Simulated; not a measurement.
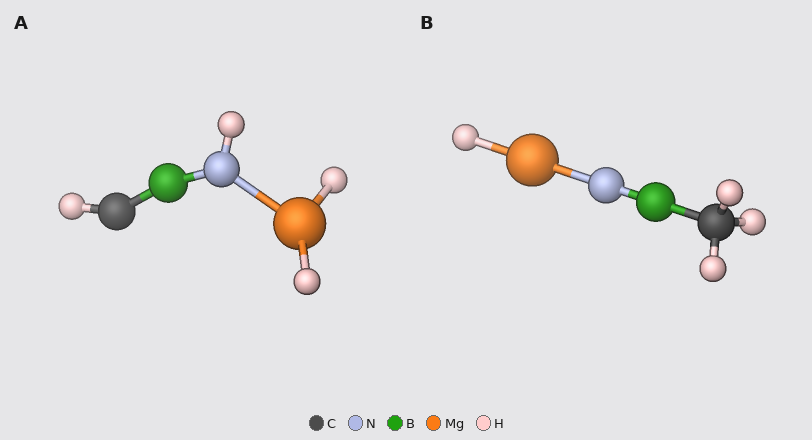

2 stationary structures of one formula. Geometries: PBE0-D4/def2-TZVP. Electronic energies: RHF-CCSD(T) (frozen core)/def2-TZVPP, without zero-point energy. No frequency run is at hand to confirm each as a minimum. Each is one conformer, not always the lowest.

Question: Rank them by energy, lowest first.

Answer: B is lowest; A lies 5.902 eV above it (C1).

Give E(B) − E(A) in eV at these levels too: RHF-CCSD(T) (frozen core)/def2-TZVPP; ωB97M-V/def2-TZVPP; B3LYP-D4/def2-TZVPP; PBE0-D4/def2-TZVPP; PBE0-D4/def2-TZVP; PBE-D4/def2-TZVPP; r2SCAN-D4/def2-TZVPP.

```csv
level,E(B) − E(A) (eV)
RHF-CCSD(T) (frozen core)/def2-TZVPP,−5.902
ωB97M-V/def2-TZVPP,−5.972
B3LYP-D4/def2-TZVPP,−5.528
PBE0-D4/def2-TZVPP,−5.803
PBE0-D4/def2-TZVP,−5.813
PBE-D4/def2-TZVPP,−5.257
r2SCAN-D4/def2-TZVPP,−5.494
```

Cost: 14 timed runs behind this (inputs of 8 atoms) needed 1.6 to 71 s of wall time each (median 4.9 s), on 2 threads of Intel Xeon Platinum 8375C. The hosts were shared, so the times are rough. The program was a development build.
